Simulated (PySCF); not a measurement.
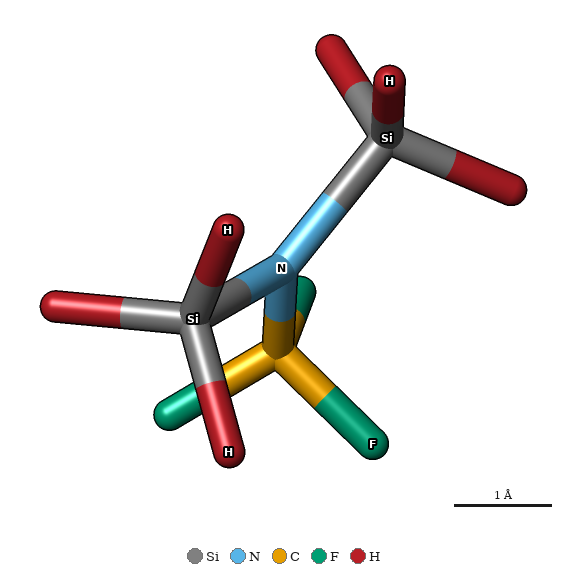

Figure 1. The starting structure (stick view, seen at a tilt). Bond lengths as drawn: C–F 1.31 to 1.39 Å, C–N 1.37 Å, H–Si 1.44 to 1.49 Å and N–Si 1.75 to 1.76 Å.

**Run report: CH6F3NSi2, geometry relaxation**

- system: CH6F3NSi2
- method: PBE0-D3(BJ)/def2-SVP geometry optimisation, gas phase (PySCF 2.14.0)

## The input
```
{"job": {"xc": "PBE0", "basis": "def2-SVP", "d3": "d3bj", "grid": 2, "kind": "geom", "shake": 0.01}, "charge": 0, "multiplicity": 1}
Si    -1.310194    -0.783960     0.873161
N      0.026333    -0.001628     0.060576
Si     0.425753     1.695650    -0.148585
C      0.849947    -0.849742    -0.638573
F      0.391917    -1.089544    -1.925061
F      2.084196    -0.426718    -0.785354
F      0.911157    -2.085190    -0.093750
H     -1.998664    -1.591911    -0.117522
H     -0.790011    -1.529914     2.000019
H     -2.133419     0.377314     1.308878
H      1.698331     1.917742     0.571841
H     -0.676274     2.381914     0.484325
H      0.531137     1.968615    -1.582551
```

The first line tells a small driver script what to run in PySCF; the rest is the geometry in Å.

Launch command:
```bash
OMP_NUM_THREADS=1 python <driver script> task.json out
```

## The program's output
```
step   0  E = -973.90709699  max force = 0.033274
step   1  E = -973.91487287  max force = 0.027089
step   2  E = -973.91614592  max force = 0.007395
step   3  E = -973.91636656  max force = 0.002105
step   4  E = -973.91642840  max force = 0.001692
step   5  E = -973.91647123  max force = 0.001791
step   6  E = -973.91650724  max force = 0.001378
step   7  E = -973.91652768  max force = 0.001006
step   8  E = -973.91653490  max force = 0.000758
step   9  E = -973.91653953  max force = 0.000825
step  10  E = -973.91654230  max force = 0.001154
step  11  E = -973.91654126  max force = 0.001324
step  12  E = -973.91654455  max force = 0.000667
step  13  E = -973.91654912  max force = 0.000923
step  14  E = -973.91655263  max force = 0.001109
step  15  E = -973.91655936  max force = 0.001207
step  16  E = -973.91656758  max force = 0.000668
step  17  E = -973.91657173  max force = 0.000378
optimisation converged
```

## Trajectory as extended XYZ (Å, eV, eV/Å), 17 of the 18 frames kept, from step=0 to step=17
```
13
Properties=species:S:1:pos:R:3:forces:R:3 step=0 energy=-26501.36196
Si   -1.3102   -0.7840    0.8732   -0.2477   1.0798   0.0858
N     0.0263   -0.0016    0.0606    0.7132  -0.1609  -0.2765
Si    0.4258    1.6957   -0.1486    0.3041  -0.3332   0.3948
C     0.8499   -0.8497   -0.6386   -0.8475  -1.7110  -1.6043
F     0.3919   -1.0895   -1.9251    0.2741   0.3155   0.7449
F     2.0842   -0.4267   -0.7853    0.8052   0.5551   0.0787
F     0.9112   -2.0852   -0.0938   -0.0436   0.2339   0.2344
H    -1.9987   -1.5919   -0.1175   -0.4661  -0.5548  -0.2989
H    -0.7900   -1.5299    2.0000    0.0328  -0.5207   0.6675
H    -2.1334    0.3773    1.3089   -0.1766  -0.1274   0.1209
H     1.6983    1.9177    0.5718    0.1735   0.3469  -0.0078
H    -0.6763    2.3819    0.4843   -0.6130   0.6171   0.3066
H     0.5311    1.9686   -1.5825    0.0916   0.2596  -0.4460
13
Properties=species:S:1:pos:R:3:forces:R:3 step=1 energy=-26501.57356
Si   -1.3175   -0.7453    0.8581   -0.0192  -0.2728  -0.1030
N     0.0476   -0.0563   -0.0443   -0.2184   0.1093   0.1039
Si    0.4002    1.6869   -0.1006    0.2089  -0.0532  -0.3066
C     0.8988   -0.9321   -0.7398    0.4904   0.6652   1.3930
F     0.5762   -1.1156   -1.9961   -0.2731  -0.2484  -0.8587
F     2.1589   -0.4435   -0.7261   -0.0947  -0.1760  -0.1714
F     0.9300   -2.1307   -0.1380   -0.0414  -0.1018  -0.2164
H    -2.0707   -1.6737   -0.0351   -0.0303   0.0450  -0.0026
H    -0.8863   -1.5206    2.0547    0.0611   0.0691   0.0495
H    -2.1816    0.3870    1.2845    0.0450   0.0589  -0.0435
H     1.6495    2.0469    0.6294   -0.0524  -0.0439   0.0647
H    -0.7549    2.4010    0.5021   -0.0665  -0.0845   0.0358
H     0.5596    2.0826   -1.5326   -0.0092   0.0331   0.0553
13
Properties=species:S:1:pos:R:3:forces:R:3 step=2 energy=-26501.60820
Si   -1.3151   -0.7563    0.8590   -0.0631  -0.0821   0.0162
N     0.0458   -0.0456   -0.0293    0.2811  -0.1362  -0.0490
Si    0.4095    1.6901   -0.1076    0.0068   0.0476  -0.0562
C     0.8982   -0.9182   -0.7226    0.1415   0.1242   0.2567
F     0.5397   -1.1088   -1.9889   -0.1031   0.0019  -0.3802
F     2.1658   -0.4571   -0.7557   -0.2953  -0.0447   0.0696
F     0.9215   -2.1336   -0.1555    0.0194   0.0422   0.0913
H    -2.0629   -1.6934   -0.0285    0.0121   0.0295   0.0017
H    -0.8712   -1.4964    2.0745    0.0227   0.0384   0.0044
H    -2.1775    0.3880    1.2575   -0.0007   0.0125  -0.0097
H     1.6332    2.0442    0.6648   -0.0113  -0.0173   0.0297
H    -0.7715    2.3770    0.4794   -0.0143  -0.0048   0.0040
H     0.5944    2.0967   -1.5308    0.0041  -0.0112   0.0215
13
Properties=species:S:1:pos:R:3:forces:R:3 step=3 energy=-26501.61420
Si   -1.3113   -0.7563    0.8601   -0.0303   0.0119   0.0307
N     0.0511   -0.0507   -0.0312    0.0724  -0.0780  -0.0616
Si    0.4104    1.6855   -0.1074   -0.0289   0.0342   0.0315
C     0.8949   -0.9195   -0.7284    0.0174   0.0781   0.0065
F     0.5266   -1.1086   -2.0056    0.0508  -0.0191   0.1083
F     2.1543   -0.4526   -0.7632   -0.0810  -0.0414  -0.0489
F     0.9259   -2.1318   -0.1549   -0.0124   0.0082  -0.0630
H    -2.0613   -1.6972   -0.0190    0.0103  -0.0017   0.0000
H    -0.8591   -1.4731    2.0862   -0.0019   0.0096  -0.0013
H    -2.1673    0.3990    1.2420   -0.0173  -0.0165   0.0045
H     1.6178    2.0345    0.6922   -0.0008   0.0061   0.0107
H    -0.7855    2.3572    0.4693    0.0110   0.0196  -0.0132
H     0.6134    2.1002   -1.5238    0.0107  -0.0111  -0.0042
13
Properties=species:S:1:pos:R:3:forces:R:3 step=4 energy=-26501.61588
Si   -1.3102   -0.7560    0.8631    0.0032   0.0080   0.0098
N     0.0537   -0.0518   -0.0301    0.0042  -0.0120   0.0040
Si    0.4107    1.6864   -0.1039   -0.0020   0.0010   0.0214
C     0.8932   -0.9192   -0.7311   -0.0115   0.0186  -0.0870
F     0.5182   -1.1094   -2.0060   -0.0023  -0.0056   0.0434
F     2.1502   -0.4535   -0.7785    0.0088   0.0034   0.0060
F     0.9272   -2.1333   -0.1631   -0.0047  -0.0073   0.0072
H    -2.0531   -1.7035   -0.0140    0.0051  -0.0077  -0.0009
H    -0.8561   -1.4638    2.0932   -0.0030   0.0030   0.0045
H    -2.1745    0.3950    1.2393   -0.0065  -0.0070  -0.0011
H     1.6098    2.0363    0.7084   -0.0035   0.0058   0.0068
H    -0.7891    2.3632    0.4583    0.0032   0.0059  -0.0100
H     0.6296    2.0961   -1.5192    0.0089  -0.0061  -0.0041
13
Properties=species:S:1:pos:R:3:forces:R:3 step=5 energy=-26501.61705
Si   -1.3074   -0.7593    0.8675    0.0272   0.0080  -0.0056
N     0.0546   -0.0505   -0.0275   -0.0437   0.0554   0.0349
Si    0.4142    1.6883   -0.0993    0.0112  -0.0234   0.0132
C     0.8874   -0.9153   -0.7373   -0.0581  -0.0400  -0.0921
F     0.4973   -1.1084   -2.0070    0.0001   0.0131   0.0055
F     2.1423   -0.4498   -0.7988    0.0497   0.0222   0.0080
F     0.9267   -2.1298   -0.1704    0.0199  -0.0325   0.0335
H    -2.0371   -1.7187   -0.0075    0.0033  -0.0074   0.0010
H    -0.8500   -1.4549    2.1032   -0.0030   0.0002   0.0063
H    -2.1864    0.3829    1.2360    0.0024   0.0071  -0.0055
H     1.6002    2.0392    0.7323   -0.0057   0.0032   0.0033
H    -0.7911    2.3743    0.4385   -0.0089  -0.0044  -0.0031
H     0.6592    2.0884   -1.5132    0.0055  -0.0015   0.0007
13
Properties=species:S:1:pos:R:3:forces:R:3 step=6 energy=-26501.61803
Si   -1.3017   -0.7599    0.8737    0.0327  -0.0030  -0.0142
N     0.0572   -0.0519   -0.0268   -0.0626   0.0543   0.0341
Si    0.4153    1.6876   -0.0903    0.0296  -0.0281  -0.0049
C     0.8814   -0.9138   -0.7502   -0.0620  -0.0703  -0.0646
F     0.4719   -1.1086   -2.0130   -0.0143   0.0140  -0.0070
F     2.1330   -0.4441   -0.8319    0.0709   0.0374   0.0171
F     0.9351   -2.1294   -0.1846    0.0108   0.0024   0.0295
H    -2.0183   -1.7363    0.0068    0.0020  -0.0074   0.0043
H    -0.8434   -1.4352    2.1204   -0.0012  -0.0030   0.0048
H    -2.1929    0.3784    1.2255    0.0071   0.0073  -0.0055
H     1.5792    2.0424    0.7708   -0.0044   0.0005   0.0006
H    -0.8029    2.3755    0.4150   -0.0103  -0.0089   0.0007
H     0.6960    2.0819   -1.4991    0.0017   0.0047   0.0051
13
Properties=species:S:1:pos:R:3:forces:R:3 step=7 energy=-26501.61859
Si   -1.2955   -0.7648    0.8792    0.0163   0.0040  -0.0023
N     0.0554   -0.0507   -0.0270   -0.0439   0.0250  -0.0041
Si    0.4176    1.6874   -0.0832    0.0177  -0.0118   0.0015
C     0.8728   -0.9093   -0.7629   -0.0367  -0.0517   0.0029
F     0.4452   -1.1067   -2.0183   -0.0087   0.0032  -0.0153
F     2.1209   -0.4316   -0.8618    0.0516   0.0200   0.0039
F     0.9427   -2.1239   -0.1956    0.0089   0.0153   0.0022
H    -1.9977   -1.7594    0.0214    0.0022  -0.0038   0.0036
H    -0.8330   -1.4209    2.1349    0.0014  -0.0027   0.0015
H    -2.2000    0.3676    1.2167    0.0041   0.0046  -0.0019
H     1.5611    2.0424    0.8049   -0.0018  -0.0016  -0.0007
H    -0.8113    2.3773    0.3935   -0.0078  -0.0057   0.0036
H     0.7316    2.0791   -1.4854   -0.0034   0.0052   0.0051
13
Properties=species:S:1:pos:R:3:forces:R:3 step=8 energy=-26501.61878
Si   -1.2916   -0.7663    0.8806    0.0025  -0.0036   0.0064
N     0.0537   -0.0511   -0.0313   -0.0154   0.0047  -0.0345
Si    0.4151    1.6868   -0.0792    0.0107   0.0010   0.0053
C     0.8710   -0.9079   -0.7706   -0.0037  -0.0208   0.0390
F     0.4385   -1.1083   -2.0234    0.0008   0.0051  -0.0073
F     2.1182   -0.4250   -0.8742    0.0022   0.0074  -0.0070
F     0.9493   -2.1209   -0.2013    0.0017   0.0099  -0.0077
H    -1.9903   -1.7694    0.0299    0.0015  -0.0017   0.0018
H    -0.8253   -1.4138    2.1395    0.0022  -0.0007   0.0002
H    -2.1993    0.3653    1.2126    0.0010  -0.0022   0.0006
H     1.5520    2.0398    0.8180    0.0006  -0.0008  -0.0005
H    -0.8187    2.3716    0.3928   -0.0005  -0.0013   0.0026
H     0.7372    2.0858   -1.4772   -0.0036   0.0030   0.0011
13
Properties=species:S:1:pos:R:3:forces:R:3 step=10 energy=-26501.61898
Si   -1.2811   -0.7791    0.8829   -0.0132  -0.0063   0.0130
N     0.0427   -0.0494   -0.0472    0.0222  -0.0275  -0.0371
Si    0.4046    1.6884   -0.0691   -0.0078   0.0136   0.0137
C     0.8673   -0.8978   -0.7889    0.0504   0.0593   0.0213
F     0.4311   -1.1062   -2.0388    0.0038  -0.0052   0.0090
F     2.1084   -0.3950   -0.9005   -0.0529  -0.0215  -0.0089
F     0.9689   -2.1067   -0.2171   -0.0067  -0.0137  -0.0083
H    -1.9683   -1.8038    0.0487    0.0008   0.0025  -0.0024
H    -0.7936   -1.4073    2.1440    0.0024   0.0032  -0.0008
H    -2.2041    0.3409    1.2117   -0.0043  -0.0077   0.0034
H     1.5402    2.0276    0.8351    0.0021   0.0017  -0.0013
H    -0.8317    2.3611    0.4148    0.0066   0.0040   0.0022
H     0.7255    2.1138   -1.4593   -0.0032  -0.0023  -0.0040
13
Properties=species:S:1:pos:R:3:forces:R:3 step=11 energy=-26501.61896
Si   -1.2716   -0.7918    0.8848   -0.0117  -0.0060   0.0033
N     0.0352   -0.0478   -0.0585    0.0273  -0.0186  -0.0017
Si    0.3948    1.6909   -0.0593   -0.0122   0.0086   0.0072
C     0.8653   -0.8874   -0.8034    0.0454   0.0681  -0.0164
F     0.4245   -1.1014   -2.0508    0.0024  -0.0071   0.0107
F     2.0998   -0.3700   -0.9230   -0.0515  -0.0264  -0.0017
F     0.9844   -2.0947   -0.2323   -0.0034  -0.0211   0.0006
H    -1.9473   -1.8315    0.0601    0.0001   0.0026  -0.0024
H    -0.7664   -1.4053    2.1462    0.0021   0.0030  -0.0003
H    -2.2101    0.3152    1.2137   -0.0035  -0.0059   0.0031
H     1.5342    2.0201    0.8439    0.0021   0.0018  -0.0020
H    -0.8402    2.3543    0.4403    0.0053   0.0029   0.0030
H     0.7072    2.1359   -1.4452   -0.0025  -0.0019  -0.0034
13
Properties=species:S:1:pos:R:3:forces:R:3 step=12 energy=-26501.61904
Si   -1.2655   -0.8005    0.8857   -0.0058  -0.0025  -0.0066
N     0.0326   -0.0464   -0.0626    0.0204  -0.0011   0.0227
Si    0.3887    1.6933   -0.0530   -0.0106  -0.0003  -0.0003
C     0.8647   -0.8801   -0.8112    0.0218   0.0335  -0.0343
F     0.4203   -1.0961   -2.0572   -0.0020   0.0002   0.0078
F     2.0954   -0.3569   -0.9353   -0.0253  -0.0097   0.0007
F     0.9920   -2.0879   -0.2424   -0.0007  -0.0208   0.0087
H    -1.9343   -1.8457    0.0625    0.0001   0.0009  -0.0006
H    -0.7508   -1.4087    2.1459    0.0016   0.0012   0.0002
H    -2.2134    0.2974    1.2175   -0.0009  -0.0020   0.0018
H     1.5348    2.0186    0.8432    0.0015   0.0006  -0.0023
H    -0.8431    2.3510    0.4616    0.0017   0.0002   0.0033
H     0.6886    2.1485   -1.4384   -0.0017  -0.0001  -0.0011
13
Properties=species:S:1:pos:R:3:forces:R:3 step=13 energy=-26501.61917
Si   -1.2581   -0.8106    0.8872    0.0018   0.0038  -0.0169
N     0.0332   -0.0452   -0.0626    0.0064   0.0173   0.0474
Si    0.3824    1.6961   -0.0453   -0.0044  -0.0096  -0.0099
C     0.8643   -0.8718   -0.8194   -0.0240  -0.0212  -0.0345
F     0.4118   -1.0865   -2.0627   -0.0044   0.0044  -0.0035
F     2.0906   -0.3442   -0.9505    0.0171   0.0095   0.0029
F     0.9995   -2.0822   -0.2556    0.0062  -0.0011   0.0077
H    -1.9198   -1.8583    0.0618    0.0004  -0.0021   0.0021
H    -0.7360   -1.4162    2.1455    0.0014  -0.0023   0.0006
H    -2.2154    0.2780    1.2233    0.0028   0.0022   0.0003
H     1.5376    2.0207    0.8394    0.0008  -0.0010  -0.0022
H    -0.8452    2.3470    0.4871   -0.0027  -0.0031   0.0035
H     0.6652    2.1597   -1.4318   -0.0014   0.0031   0.0025
13
Properties=species:S:1:pos:R:3:forces:R:3 step=14 energy=-26501.61927
Si   -1.2501   -0.8206    0.8892    0.0032   0.0077  -0.0192
N     0.0347   -0.0442   -0.0610    0.0014   0.0181   0.0466
Si    0.3764    1.6985   -0.0372    0.0007  -0.0107  -0.0142
C     0.8632   -0.8636   -0.8285   -0.0458  -0.0570  -0.0174
F     0.4009   -1.0757   -2.0685   -0.0076   0.0081  -0.0085
F     2.0854   -0.3312   -0.9674    0.0433   0.0260   0.0001
F     1.0078   -2.0763   -0.2706    0.0038   0.0134   0.0032
H    -1.9058   -1.8697    0.0609    0.0008  -0.0035   0.0034
H    -0.7217   -1.4258    2.1449    0.0016  -0.0043   0.0002
H    -2.2150    0.2597    1.2302    0.0045   0.0040  -0.0001
H     1.5407    2.0234    0.8353    0.0003  -0.0022  -0.0017
H    -0.8476    2.3410    0.5135   -0.0045  -0.0042   0.0033
H     0.6410    2.1709   -1.4244   -0.0017   0.0044   0.0042
13
Properties=species:S:1:pos:R:3:forces:R:3 step=15 energy=-26501.61945
Si   -1.2418   -0.8299    0.8914    0.0003   0.0079  -0.0141
N     0.0376   -0.0437   -0.0577    0.0019   0.0103   0.0326
Si    0.3709    1.7002   -0.0292    0.0037  -0.0055  -0.0130
C     0.8616   -0.8560   -0.8376   -0.0514  -0.0621   0.0070
F     0.3879   -1.0633   -2.0740   -0.0050   0.0057  -0.0120
F     2.0803   -0.3185   -0.9849    0.0458   0.0253  -0.0033
F     1.0157   -2.0713   -0.2869    0.0030   0.0249  -0.0062
H    -1.8936   -1.8786    0.0596    0.0008  -0.0033   0.0033
H    -0.7083   -1.4379    2.1436    0.0016  -0.0046  -0.0004
H    -2.2115    0.2442    1.2386    0.0044   0.0029   0.0004
H     1.5445    2.0265    0.8302    0.0003  -0.0023  -0.0008
H    -0.8496    2.3329    0.5402   -0.0032  -0.0032   0.0026
H     0.6161    2.1818   -1.4169   -0.0022   0.0039   0.0039
13
Properties=species:S:1:pos:R:3:forces:R:3 step=16 energy=-26501.61967
Si   -1.2328   -0.8396    0.8943   -0.0048   0.0048  -0.0027
N     0.0408   -0.0434   -0.0532    0.0070  -0.0080   0.0017
Si    0.3657    1.7015   -0.0207    0.0033   0.0038  -0.0054
C     0.8589   -0.8481   -0.8479   -0.0260  -0.0343   0.0255
F     0.3726   -1.0487   -2.0804   -0.0028   0.0019  -0.0065
F     2.0744   -0.3043   -1.0044    0.0248   0.0151  -0.0067
F     1.0240   -2.0658   -0.3064   -0.0034   0.0208  -0.0112
H    -1.8830   -1.8861    0.0583    0.0003  -0.0010   0.0015
H    -0.6935   -1.4541    2.1410    0.0013  -0.0028  -0.0011
H    -2.2049    0.2292    1.2508    0.0022   0.0003   0.0016
H     1.5503    2.0290    0.8228    0.0004  -0.0016   0.0002
H    -0.8503    2.3230    0.5706    0.0001  -0.0002   0.0016
H     0.5877    2.1939   -1.4085   -0.0026   0.0013   0.0016
13
Properties=species:S:1:pos:R:3:forces:R:3 step=17 energy=-26501.61978
Si   -1.2266   -0.8464    0.8965   -0.0041   0.0013   0.0024
N     0.0429   -0.0435   -0.0505    0.0055  -0.0092  -0.0070
Si    0.3623    1.7023   -0.0147    0.0018   0.0053  -0.0002
C     0.8568   -0.8426   -0.8550   -0.0088  -0.0051   0.0195
F     0.3619   -1.0376   -2.0851    0.0009  -0.0021  -0.0036
F     2.0701   -0.2941   -1.0179    0.0040   0.0008  -0.0044
F     1.0288   -2.0620   -0.3210   -0.0011   0.0101  -0.0089
H    -1.8778   -1.8894    0.0569   -0.0006   0.0007   0.0002
H    -0.6822   -1.4680    2.1374    0.0006  -0.0011  -0.0009
H    -2.1986    0.2192    1.2624    0.0009  -0.0008   0.0018
H     1.5568    2.0300    0.8144    0.0005  -0.0008   0.0005
H    -0.8484    2.3156    0.5957    0.0020   0.0012   0.0008
H     0.5638    2.2031   -1.4027   -0.0017  -0.0003  -0.0001
```

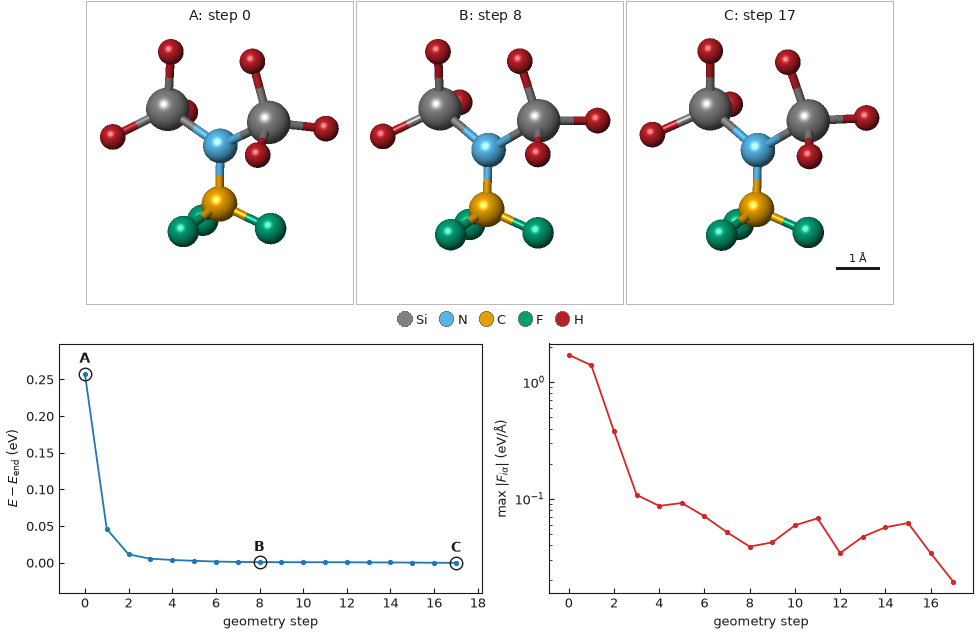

Figure 2. Frames of the relaxation (ball-and-stick view, seen at a tilt) above the curves, on which the letters mark them (steps are counted from 0).

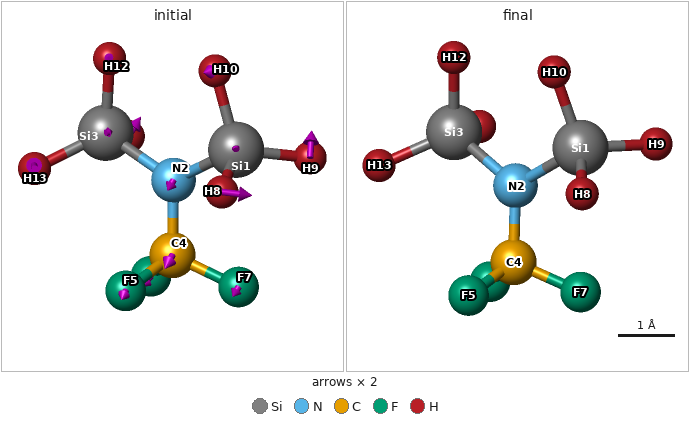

Figure 3. Before (left) and after (right) the relaxation, at one scale (ball-and-stick view, seen at a tilt). The pink arrows give the displacements, magnified 2 times. Over 17 geometry steps the energy falls by 0.258 eV. Largest force component: 1.7 eV/Å at the start, 0.019 eV/Å at the end. The atom that moves furthest after the best rigid fit is H8 (0.28 Å). By element the largest moves are H 0.28 Å, C 0.17 Å, F 0.16 Å, N 0.12 Å, Si 0.07 Å. Among the contacts that change: C4–F5 1.386 → 1.340 Å, Si3–H12 1.444 → 1.488 Å, Si1–H8 1.452 → 1.489 Å, C4–F6 1.313 → 1.341 Å. Among the angles that change: Si1–N2–Si3 131.4° → 124.2°, N2–Si3–H11 106.4° → 111.8°, H8–Si1–H9 114.5° → 109.7°. (Atoms are counted from 1 in the order of the input.)

## Results in brief

```csv
quantity,value
outcome,converged
total energy,−973.916572 hartree
dipole moment,1.91 D
point group,C1
hardware,"1 CPU thread, shared host"
wall time,3.1 min
peak memory,0.77 GiB
```

Hardware used: one thread of Arm Neoverse V1. The machine was shared with other jobs.
